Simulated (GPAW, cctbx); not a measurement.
# Convergence of structure factors with the cutoff: ScBi

ScBi, cubic, space group Fm3̄m (No. 225), with a = 6.025 Å. Three structure factors of the conventional cell, by PBE in GPAW, with cutoffs from 300 eV to 650 eV on a 7 × 7 × 7 mesh. The geometry is the one relaxed with PBE.

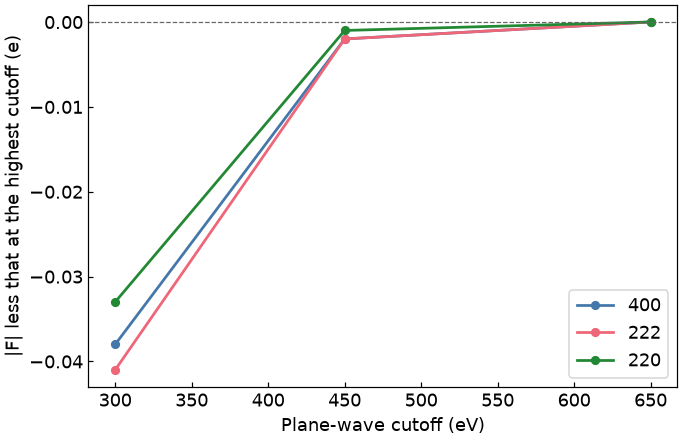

At 300 eV the worst of the three is off by 0.041 e from the last run. From 450 eV on, all three stay within 0.005 e of it. Bonding changes these structure factors by 0.60, 0.57 and 0.56 e, so even the coarsest run gives the change well.

Values given without a source come from calculations.

What the underlying runs cost (ScBi), on shared hosts:

| program | run | level | atoms | k-mesh | cutoff | hardware | runs | wall time |
| --- | --- | --- | --- | --- | --- | --- | --- | --- |
| GPAW | SCF and density | PBE | 2 | 7×7×7 | 450 eV | 4 MPI ranks of Arm Neoverse N1 | 1 | 13 s |
| cctbx | structure factors | – | – | – | – | 1 thread of Arm Neoverse N1 | 3 | 0.5 to 0.65 s each |
| GPAW | SCF and density | PBE | 2 | 7×7×7 | 300 eV | 4 MPI ranks of Arm Neoverse N1 | 1 | 11 s |
| GPAW | SCF and density | PBE | 2 | 7×7×7 | 650 eV | 4 MPI ranks of Arm Neoverse N1 | 1 | 20 s |

Each time is that of one step. Some steps read the files of earlier runs, which need not all be listed here.
